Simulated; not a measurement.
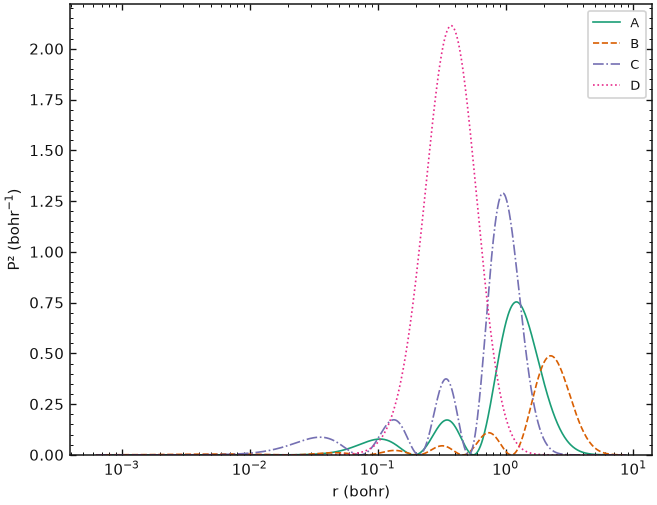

Au with charge +0.75 in the configuration [Xe] 4f14 5d10 6s0.25 (6s: 0.25 up, 0 down). Method: scalar-relativistic Kohn-Sham, PBEsol, spin-polarised, spherical densities, finite nucleus; computed with the in-house radial solver.

```
Z 79
configuration [Xe] 4f14 5d10 6s0.25 6s0
relativity scalar-relativistic
functional pbe_sol,pbe_sol
spin polarised
nucleus finite rms 5.4371 fm
c 137.035999084
```

Launched within a batch that task.json describes:
```bash
python run_ks.py task.json out
```

The plot shows the radial probability densities P² of 4f up, 5p up, 5d up and 6s up.

Which curve belongs to which orbital?

Answer. A is 5d up; B is 6s up; C is 5p up; D is 4f up. 4f up: outer maximum at 0.375 bohr, ⟨r⟩ = 0.499 bohr, 0 nodes, eigenvalue −87.4 eV; 5p up: outer maximum at 0.953 bohr, ⟨r⟩ = 1.07 bohr, 3 nodes, eigenvalue −66.1 eV; 5d up: outer maximum at 1.22 bohr, ⟨r⟩ = 1.59 bohr, 2 nodes, eigenvalue −13.2 eV; 6s up: outer maximum at 2.25 bohr, ⟨r⟩ = 2.67 bohr, 5 nodes, eigenvalue −11.4 eV.

Run time: the run behind this took 0.37 s on one thread of Arm Neoverse N1. The host was shared with other jobs, which can slow a run.
